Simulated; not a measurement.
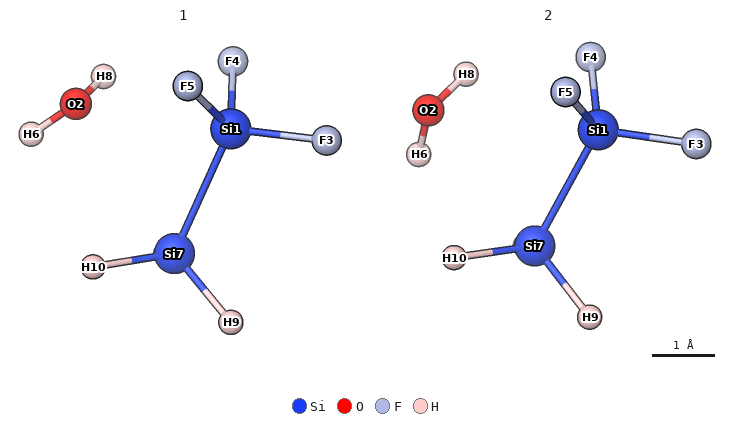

Two geometries of Si$_{2}$H$_{5}$OF$_{3}$, drawn at one scale. One is the start of a relaxation, the other its converged end. The picture is a ball-and-stick view, seen from a free direction.

Computed with an electronic-structure code, RKS PBE-D4/def2-SVP. Settings: no spin polarisation; force threshold 0.03 eV/Å; at most 50 steps.

Which of the two is the end point?

Structure 1 is the relaxed one. The run was meant to prepare an end point of a later path (reaction) calculation, from a guessed geometry; whether the relaxed structure still is that end point isn't judged here. The atom that moves furthest after the best rigid fit is an H atom (0.60 Å). Largest moves by element: H 0.60 Å, F 0.28 Å, O 0.26 Å, Si 0.16 Å. Some distances before and after: Si–Si 2.254 → 2.330 Å. After 12 accepted moves (13 points after the start) the energy has fallen by 2.14 kcal/mol. The largest force component goes from 0.75 to 0.029 eV/Å. The line search rejected the trial step at point 7 of the run, counted from 0. The run took 34 s on 2 threads of Intel(R) Xeon(R) Platinum 8488C (Sapphire Rapids), with other jobs on the host, peak memory 0.17 GiB.
